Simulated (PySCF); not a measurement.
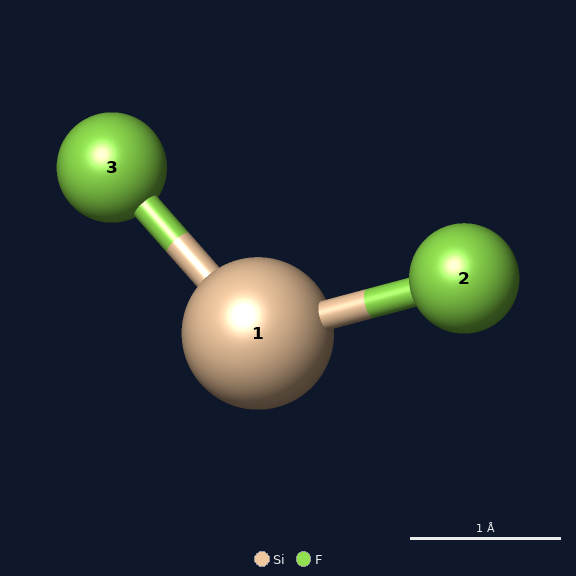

The species has charge +1 and is a spin doublet. Computed geometry: PBE0/def2-TZVP optimisation.

Give these bond angles: F2–Si1–F3.

```json
{"angle": "F2–Si1–F3", "degrees": "120.0"}
```

Timing: the calculation behind this (3 atoms in its input) took 13 s of wall time on 4 threads of Arm Neoverse V2. The host was shared with other jobs.
